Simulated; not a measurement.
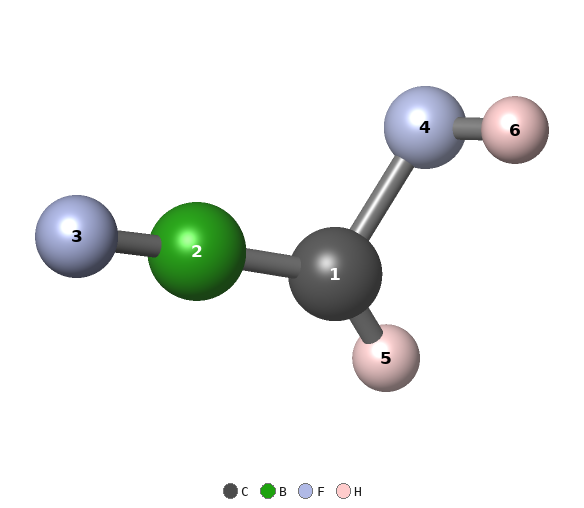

The atoms are numbered. Charge +1, singlet. The computed structure is the end point of a PBE0-D4/def2-TZVP optimisation. No frequency run is at hand to confirm it as a minimum.

Give the bond lengths.

| bond | length (Å) |
| --- | --- |
| C1–B2 | 1.411 |
| C1–F4 | 1.535 |
| C1–H5 | 1.076 |
| B2–F3 | 1.248 |
| F4–H6 | 0.950 |

Timing: the PBE0-D4/def2-TZVP run behind this (6 atoms in its input) took 14 s of wall time on 2 threads of Arm Neoverse V1. The host was shared, so the time is rough. The program was a development build.
